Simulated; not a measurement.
## Wannier-function calculation of Ge3Si

- system: Ge3Si (P-4m2, 4 atoms in the cell)
- method: DFT, PBE, plane waves, PAW, no spin polarisation

The structure was built on a prototype by a generator. The geometry comes from this level: r2SCAN. It belongs to a series of runs on one base structure; here: loose tolerance.

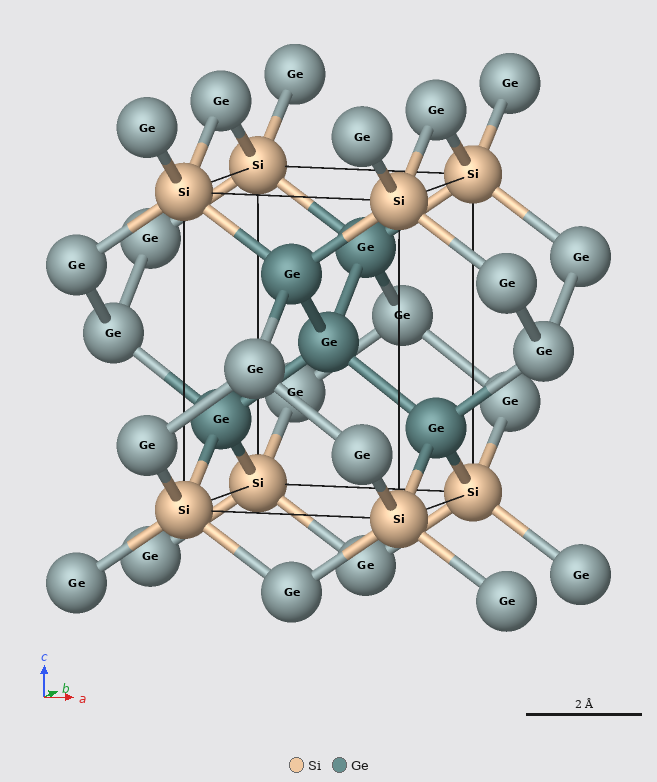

The structure as given in the input (ball-and-stick view of the cell of the calculation, seen slightly off an axis; neighbours outside the cell are drawn fainter). Near neighbours in the crystal (not all of them lie inside the picture): Si has 4 Ge at 2.41 Å; Ge has 2 Ge at 2.45 Å and 2 Si at 2.41 Å; Ge has 4 Ge at 2.45 Å.

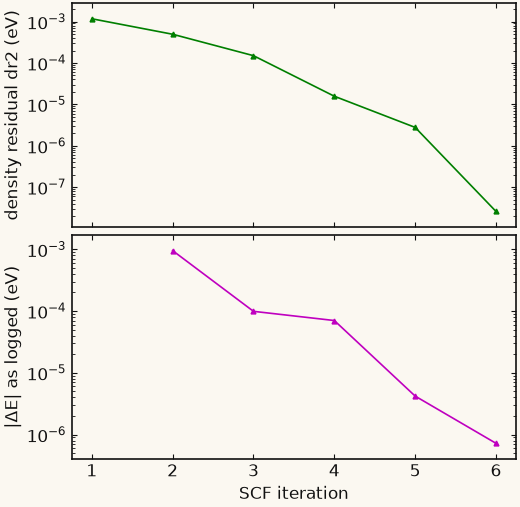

Convergence of the self-consistent field: density residual dr2 and size of the energy change against the SCF iteration. The residual falls at every step.

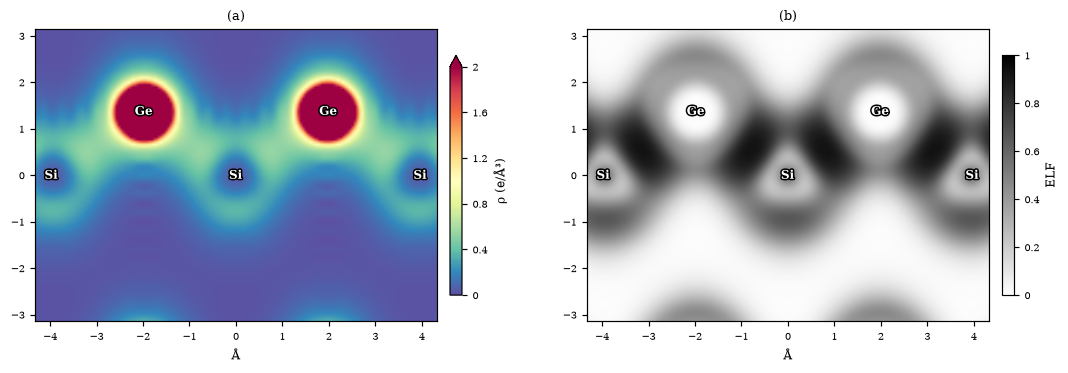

(a) valence electron density; (b) electron localisation function on the (100) plane of the conventional cell. The section cuts through Si and Ge sites. Away from the nuclei the density in this plane falls to 0.006 e/Å³ at its lowest. Core electrons are frozen (PAW), so the fields are smoothed inside the atomic spheres.

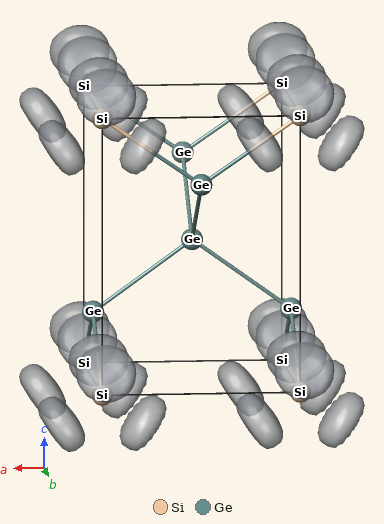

Isosurface of the ELF at 0.8 (grey), seen at an oblique angle. Core shells and regions of very low density are left out. Sticks mark near contacts. The outline is the cell set on symmetry axes. The ELF exceeds this value in four regions between bonded Ge–Si atoms (shared pairs), counted in one cell of 4 atoms.  Values along the shortest contacts: Ge–Ge (2.45 Å): the ELF peaks at about 0.75 between the atoms, which marks a covalent bond.

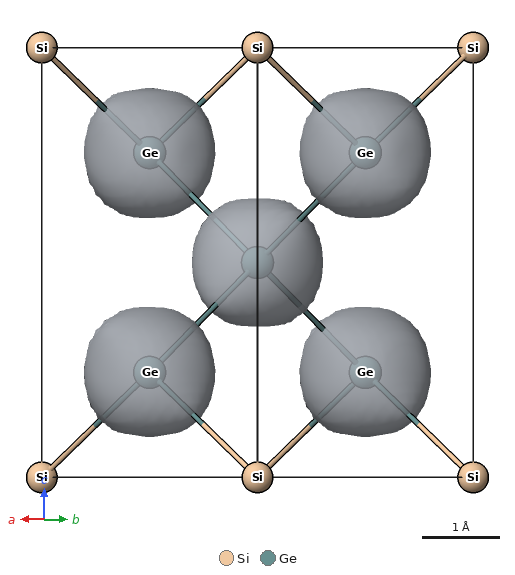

Isosurface of the valence pseudo-density at 0.6 e/Å³ (grey), seen along [110]. Sticks mark near contacts. The outline is the cell set on symmetry axes. At this value the density breaks into separate islands; it holds about 70 % of the electrons treated as valence (semicore included). It is pinched off along the Si–Ge (2.41 Å) and Ge–Ge (2.45 Å) contacts. On the grid the lowest density along these lines, outside the cores, is 0.52 e/Å³ (Si–Ge, 2.41 Å) and 0.51 e/Å³ (Ge–Ge, 2.45 Å).

The input that produced these results follows, with the program's output.

The input:
```yaml
crystal:
  lattice:
    - [3.9699077041, 0.0, 0.0]
    - [0.0, 3.9699077041, 0.0]
    - [0.0, 0.0, 5.5939547075]
  atoms:
    - { symbol: Si, position: [0.0, 0.0, 0.0] }
    - { symbol: Ge, position: [0.0, 0.5, 0.2442925744] }
    - { symbol: Ge, position: [0.5, 0.5, 0.5] }
    - { symbol: Ge, position: [0.5, 0.0, 0.7557074256] }
kpoints:
  mp_grid: { grid: [6, 6, 4] }
  band_path:
    path:
      - [[0.0, 0.0, 0.0], [0.0, 0.5, 0.0], [0.5, 0.5, 1.219311621613e-34], [0.0, 0.0, 0.0], [-1.654482328625e-51, 0.0, 0.5], [-1.654482328625e-51, 0.5, 0.5], [0.5, 0.5, 0.5], [-1.654482328625e-51, 0.0, 0.5]]
      - [[0.0, 0.5, 0.0], [-1.654482328625e-51, 0.5, 0.5]]
      - [[0.5, 0.5, 1.219311621613e-34], [0.5, 0.5, 0.5]]
    npoints: 10
hamiltonian:
  xc: pbe
scf:
  occupations: { method: fixed }
  n_extra_bands: 10
output:
  forces: false
  stress: false
  eigenvalues: true
  wannier:
    kmesh: [4, 4, 4]
    projections: [{ species: Si, l: s, shell: 3 }, { species: Ge, l: p, shell: 4 }]
    minimise: true
    write_hr: true
    conv_tol: 0.001
    max_iter: 1000
    disentanglement: { window: [-1.99, 20.29], frozen_window: [1.01, 9.09] }
  write_density: true
  write_potential: true
  elf: true
  volumetric_format: npy
```

File wannier.win:
```
! dft wannier90 interface
! projections by site (counted from 0) and shell: 0 3S, 1 4P, 2 4P, 3 4P
! states of the run's bands (counted from 1): 1-41
num_bands = 41
num_wann  = 10
num_iter  = 2000
conv_tol = 1e-3
conv_window = 5
dis_win_min = -1.99
dis_win_max = 20.29
dis_froz_min = 1.01
dis_froz_max = 9.09
dis_num_iter = 10000
guiding_centres = true
write_hr = true

begin unit_cell_cart
Ang
             3.9699077041                      0.0                      0.0
                      0.0             3.9699077041                      0.0
                      0.0                      0.0             5.5939547075
end unit_cell_cart

begin atoms_frac
Si                       0.0                      0.0                      0.0
Ge                       0.0                      0.5             0.2442925744
Ge                       0.5                      0.5                      0.5
Ge                       0.5                      0.0             0.7557074256
end atoms_frac

mp_grid = 4 4 4
```

Launched with:
```bash
dft run input.yaml --threads 4 --pin off --max-ram 3686MiB --backend cpu --events-out ev --progress --plain --runs-dir out
```

Output:
```
scf.n_extra_bands = 10 over 23 filled bands (N_el = 46.0): the run solves 33 bands
Engine: dft, aarch64-unknown-linux-gnu
Pseudopotentials: kind: paw
Pseudopotential: Si, paw, valence charge 4, recommended cutoff 420 eV (normal), Si.paw
Pseudopotential: Ge, paw, valence charge 14, recommended cutoff 420 eV (normal), Ge.paw
Functional definition: PBE
  parameter kappa = 0.804
  parameter beta = 0.06672455060314922
  exchange = pbe_x(kappa = kappa, mu = beta*pi^2/3)
  correlation = pbe_c(beta = beta)
Crystal: 4 atoms, lattice volume = 88.162 Å³
Basis set: ecut = 420 eV, 1715 PW (Γ)
Bands: 33, of which v1, the nominal top of the filled ones, is band 23 counted from 1 (22 counted from 0)
Symmetry: 8 space group operations
Space group: P-4m2 (ITA 115), of the structure as read, at distance tolerance 4.5e-5 Å
k-points: 30 of 144 (time reversal used)
Non-local potential: Si, projectors of the file, l = 0: 2, l = 1: 2, l = 2: 2
Non-local potential: Ge, projectors of the file, l = 0: 2, l = 1: 2, l = 2: 3, l = 3: 1
PAW form: soft (Blöchl's): semilocal exchange-correlation on the pseudo side does not see the compensation charge
PAW one-centre angular grid: Si, 110 points (default); XC on 64 Gauss nodes
PAW one-centre angular grid: Ge, 590 points (default); XC on 64 Gauss nodes
Initial density: superposition of atomic densities (neutral atoms: chi_scale 0, normalization atom), corrected by the library's trained network
Initial wavefunctions: pseudopotential atomic-orbital guess
Functional: x = pbe(κ = 0.804, μ = 0.2195149727645171), c = pbe(β = 0.06672455060314922)
SCF iter   1: F=—  HF=-13520.644479 eV  |F-HF|=—  |Δ(HF+E_count)|=         —  Δρ=1.19e-3  dr2=1.17e-3  ethr=1.77e-3  ⟨swp⟩=4.5  Hψ=3546  notcnv=0  defer=231
preconditioner: auto → Resta (q_TF=auto, 2.448 Å⁻¹)  ε∞=2.4  [insulator: Δε(μ)=0.287 eV  Ē_g=23.005 eV  n_scr=20 (ndim 8)  ℏωp=26.8 eV  f_vac=0.032  ε∞_Penn≈2.4]
SCF iter   2: F=—  HF=-13520.643527 eV  |F-HF|=—  |Δ(HF+E_count)|=   9.52e-4  Δρ=8.34e-4  dr2=4.94e-4  ethr=2.54e-6  ⟨swp⟩=2.0  Hψ=1982  notcnv=0  defer=238
SCF iter   3: F=—  HF=-13520.643428 eV  |F-HF|=—  |Δ(HF+E_count)|=   9.89e-5  Δρ=4.10e-4  dr2=1.50e-4  ethr=1.07e-6  ⟨swp⟩=2.0  Hψ=1369  notcnv=0  defer=233
SCF iter   4: F=—  HF=-13520.643498 eV  |F-HF|=—  |Δ(HF+E_count)|=   7.02e-5  Δρ=1.45e-4  dr2=1.57e-5  ethr=3.26e-7  ⟨swp⟩=3.0  Hψ=1575  notcnv=0  defer=178
SCF iter   5: F=—  HF=-13520.643494 eV  |F-HF|=—  |Δ(HF+E_count)|=   4.19e-6  Δρ=7.56e-5  dr2=2.77e-6  ethr=3.42e-8  ⟨swp⟩=2.0  Hψ=1537  notcnv=0  defer=119
SCF iter   6: F=-13520.643493 eV  HF=-13520.643493 eV  |F-HF|=8.45e-9  |Δ(HF+E_count)|=   7.20e-7  Δρ=4.35e-6  dr2=2.58e-8  ethr=2.17e-10  ⟨swp⟩=7.8  Hψ=5048  notcnv=0
SCF 1 converged in 6 iterations: F = -13520.643493 eV  dr2 = 2.58e-8
  greatest PAW one-centre occupation: 0.998 electrons in one spin orbital (limit 2), on the Ge atom at site 2 (counted from 0), in its partial waves of l = 2
NSCF: frozen V_eff on 93 k-points
NSCF: frozen V_eff on 21 k-points
the Wannier pass solved 21 of the 64 points of its mesh, and has the states at the others by symmetry: states obtained by the crystal's operations at points that were solved too leave a residual of 2.74e-13 eV (read by the count's bands and the next), within 8.33e-6 eV
NSCF: frozen V_eff on 21 k-points
the Wannier pass solved 21 of the 64 points of its mesh, and has the states at the others by symmetry: states obtained by the crystal's operations at points that were solved too leave a residual of 2.11e-13 eV (read by the count's bands and the next), within 8.33e-6 eV
NSCF: frozen V_eff on 21 k-points
the Wannier pass solved 21 of the 64 points of its mesh, and has the states at the others by symmetry: states obtained by the crystal's operations at points that were solved too leave a residual of 4.52e-13 eV (read by the count's bands and the next), within 8.33e-6 eV
SCF converged after 6 iterations
Free energy (F): -13520.643493 eV
Harris-Foulkes:  -13520.643493 eV  (|F-HF|=8.45e-9)
Internal energy: -13520.643493 eV  (E = F + TS)
E sigma→0 (E₀):  -13520.643493 eV
Fermi energy:    8.007467 eV
--- Per-component energies (eV) ---
  E_band       = -454.688003
  E_kinetic    = 374.909358
  E_local      = -7829.316902  (includes V_loc(G=0)·N_el)
  E_nonlocal   = 1282.307680
  E_hartree    = 3450.458551
  E_xc         = -281.970032
  E_vxc        = -240.709425  (∫ρ·V_xc dr)
  E_paw        = -6573.140790  (= ΣΔE_a)
  E_vpaw       = -942.798218  (= ΣTr[D̂ρ^β])
  E_aug_tail   = 0.000969  (compensation charges beyond the density's cutoff)
  E_ewald      = -3943.892328
  E_smearing   = -0.000000  (= −TS)
  E_closure    = -0.000000  (closes the sum)
  Σ components = -13520.643493   (vs F -13520.643493, Δ=0.00e0)
--- Band table (eV; the first three rows and the last of 30) ---
  k-point 0: bands = ["-16.6682", "-16.6682", "-16.6202", "-16.6053", "-16.5729", "-16.4895", "-16.4877", "-16.4877", "-16.4862", "-16.4646", "-16.4085", "-16.4036", "-16.4001", "-16.3613", "-16.3613", "-4.5617", "-0.7994", "-0.3913", "4.9630", "4.9630", "7.9726", "8.0075", "8.0075", "8.6702", "8.6925", "8.9590", "10.5476", "10.5476", "10.5898", "14.7830", "16.7100", "16.9819", "17.5260"]
  k-point 1: bands = ["-16.6683", "-16.6683", "-16.6205", "-16.6052", "-16.5724", "-16.4901", "-16.4868", "-16.4868", "-16.4851", "-16.4660", "-16.4077", "-16.4039", "-16.3999", "-16.3621", "-16.3621", "-4.3052", "-2.2750", "1.4085", "5.2214", "5.2214", "5.9686", "7.1508", "7.1508", "8.5401", "9.5297", "10.0304", "10.6950", "11.7239", "11.7239", "15.1940", "15.9684", "16.0231", "16.0231"]
  k-point 2: bands = ["-16.6684", "-16.6684", "-16.6207", "-16.6052", "-16.5719", "-16.4898", "-16.4858", "-16.4858", "-16.4850", "-16.4672", "-16.4069", "-16.4039", "-16.3999", "-16.3630", "-16.3630", "-3.6552", "-3.4016", "3.3443", "3.9191", "5.8518", "5.8518", "6.1354", "6.1354", "8.8244", "9.2189", "10.8580", "10.9998", "13.6217", "13.6217", "13.9829", "13.9829", "14.9309", "15.5512"]
  k-point 29: bands = ["-16.6807", "-16.6442", "-16.6442", "-16.5711", "-16.5433", "-16.4929", "-16.4764", "-16.4743", "-16.4743", "-16.4676", "-16.4676", "-16.4303", "-16.3775", "-16.3775", "-16.3442", "-0.7210", "-0.7210", "-0.6212", "0.0663", "4.0810", "4.1337", "4.1475", "4.1475", "12.3075", "12.3075", "12.5232", "12.5641", "12.7031", "12.7031", "12.7701", "12.8419", "17.8181", "18.9666"]
Wannier search: line search 1 of at most 1000: gauge-dependent spread (as the search counts it) 34.7269944 Å², largest recent change 1.3e1 Å² and fall left 3.7e0 Å² against conv_tol 1.0e-3 Å², 0 stops escaped
WARN: [file] by an estimate from the overlaps, the levels of the selected subspace lie 0.049 eV from the frozen bands on average, midway between mesh points. Up to 0.02 eV counts as a good interpolation. More projections, another frozen window or a finer output.wannier.kmesh can bring them closer
```

File rho_z.tsv:
```
# z_ang	rho[e/angstrom^3]
# format = dft-planar-average/11
# lattice	3.969907704	0.000000000	0.000000000
# lattice	0.000000000	3.969907704	0.000000000
# lattice	0.000000000	0.000000000	5.593954708
# sites	4
# site	14	0.000000000	0.000000000	0.000000000
# site	32	0.000000000	1.984953852	1.366561597
# site	32	1.984953852	1.984953852	2.796977354
# site	32	1.984953852	0.000000000	4.227393111
0.000000	1.708236e-1
0.139849	1.741886e-1
0.279698	1.841028e-1
0.419547	1.983482e-1
0.559395	2.165829e-1
0.699244	2.443052e-1
0.839093	3.032928e-1
0.978942	4.519282e-1
1.118791	7.559964e-1
1.258640	1.119992e0
1.398489	1.229094e0
1.538338	9.619112e-1
1.678186	5.942357e-1
1.818035	3.659170e-1
1.957884	2.751514e-1
2.097733	2.563371e-1
2.237582	2.871590e-1
2.377431	4.024537e-1
2.517280	6.682660e-1
2.657128	1.042306e0
2.796977	1.236789e0
2.936826	1.042306e0
3.076675	6.682660e-1
3.216524	4.024537e-1
3.356373	2.871590e-1
3.496222	2.563371e-1
3.636071	2.751514e-1
3.775919	3.659170e-1
3.915768	5.942357e-1
4.055617	9.619112e-1
4.195466	1.229094e0
4.335315	1.119992e0
4.475164	7.559964e-1
4.615013	4.519282e-1
4.754862	3.032928e-1
4.894710	2.443052e-1
5.034559	2.165829e-1
5.174408	1.983482e-1
5.314257	1.841028e-1
5.454106	1.741886e-1
```

File v_z.tsv:
```
# z_ang	v_es[eV]	v_tot[eV]
# format = dft-planar-average/11
# xc	pbe
# density_cutoff_ev	1680
# datasets	Si=:simpson_from_first_knot:soft	Ge=:simpson_from_first_knot:soft
# lattice	3.969907704	0.000000000	0.000000000
# lattice	0.000000000	3.969907704	0.000000000
# lattice	0.000000000	0.000000000	5.593954708
# sites	4
# site	14	0.000000000	0.000000000	0.000000000
# site	32	0.000000000	1.984953852	1.366561597
# site	32	1.984953852	1.984953852	2.796977354
# site	32	1.984953852	0.000000000	4.227393111
0.000000	2.107391e0	-7.225313e0
0.139849	2.303798e0	-7.004236e0
0.279698	2.838145e0	-6.399431e0
0.419547	3.527057e0	-5.610024e0
0.559395	4.070797e0	-4.996510e0
0.699244	4.334615e0	-4.789134e0
0.839093	4.273355e0	-5.012866e0
0.978942	3.960049e0	-5.492058e0
1.118791	3.609822e0	-5.958774e0
1.258640	3.365304e0	-6.252219e0
1.398489	3.330559e0	-6.284790e0
1.538338	3.532303e0	-6.032204e0
1.678186	3.912041e0	-5.547427e0
1.818035	4.326355e0	-4.990633e0
1.957884	4.569284e0	-4.617207e0
2.097733	4.617379e0	-4.521057e0
2.237582	4.538318e0	-4.654940e0
2.377431	4.248392e0	-5.067548e0
2.517280	3.831778e0	-5.605830e0
2.657128	3.498382e0	-6.012230e0
2.796977	3.372105e0	-6.161399e0
2.936826	3.498382e0	-6.012230e0
3.076675	3.831778e0	-5.605830e0
3.216524	4.248392e0	-5.067548e0
3.356373	4.538318e0	-4.654940e0
3.496222	4.617379e0	-4.521057e0
3.636071	4.569284e0	-4.617207e0
3.775919	4.326355e0	-4.990633e0
3.915768	3.912041e0	-5.547427e0
4.055617	3.532303e0	-6.032204e0
4.195466	3.330559e0	-6.284790e0
4.335315	3.365304e0	-6.252219e0
4.475164	3.609822e0	-5.958774e0
4.615013	3.960049e0	-5.492058e0
4.754862	4.273355e0	-5.012866e0
4.894710	4.334615e0	-4.789134e0
5.034559	4.070797e0	-4.996510e0
5.174408	3.527057e0	-5.610024e0
5.314257	2.838145e0	-6.399431e0
5.454106	2.303798e0	-7.004236e0
```

File wannier.spreads.toml:
```
omega_i_ang2 = 29.65166210662686
omega_d_ang2 = 0.28207011327064596
omega_od_ang2 = 5.3429554022660914
omega_total_ang2 = 35.27668762216359
least_projectability = -5.519605497487923e-17
b_vectors_match_mmn = true
n_iter = 41
converged = true
rejected_fitted_steps = 3
dis_converged = true
dis_n_iter = 239
dis_n_moved = 1
dis_level_miss = 0.048960936239556135

[[wannier]]
r = [-0.05964292723781435, 1.7442312883241433, 1.1074478601552544]
spread = 3.297937503876618

[[wannier]]
r = [2.5868290001545824, 0.2237277957869252, 4.652813634896187]
spread = 3.3015399460271126

[[wannier]]
r = [-0.12394197286730933, 3.823151115877147, 0.5226068254777908]
spread = 3.336740563434759

[[wannier]]
r = [0.1949216523935762, 2.175169284904378, 1.141870379036951]
spread = 3.431014617344103

[[wannier]]
r = [1.2622038678868042, 0.056573149251396664, 4.830666758733761]
spread = 3.465221156894163

[[wannier]]
r = [-0.010158853708951884, -0.5565501811412066, -0.33007715277649513]
spread = 3.5119168049908587

[[wannier]]
r = [1.8828333964773993, 0.6141697572342728, 3.8419439490588]
spread = 3.655470243264208

[[wannier]]
r = [2.32926819076091, 1.77053441741698, 2.678552559184346]
spread = 3.704012522884925

[[wannier]]
r = [0.7694278543841567, 1.8046249957217968, 1.9020831522680735]
spread = 3.7064434175294636

[[wannier]]
r = [1.8019150052710917, 2.344095498479212, 2.923972234383186]
spread = 3.866390845917536

[[curvature_check]]
after_line_search = 41
omega_tilde_before_ang2 = 5.625025515536738
krylov_steps = 30
lowest_ritz_value_ang2 = 0.9118065727051583
residual_ang2 = 5.752263671029985e-9
settled = true
outcome = "no-negative-curvature"
```

Summary:

- outcome: converged
- space group (tolerance 0.01 Å): P-4m2 (115)
- electrons treated: 46
- free energy: −13520.6435 eV
- total spread of the Wannier functions: 35.277 Å²
- Fermi energy: 8.007 eV
- gap on the k-point mesh: 0.29 eV
- hardware: 4 threads of Arm Neoverse V1, 24 GiB of memory available, shared host
- wall time: 13 s (CPU time 49 s)
- peak memory: 0.44 GiB

Notes:

Settings chosen away from the usual ones: loose tolerance.
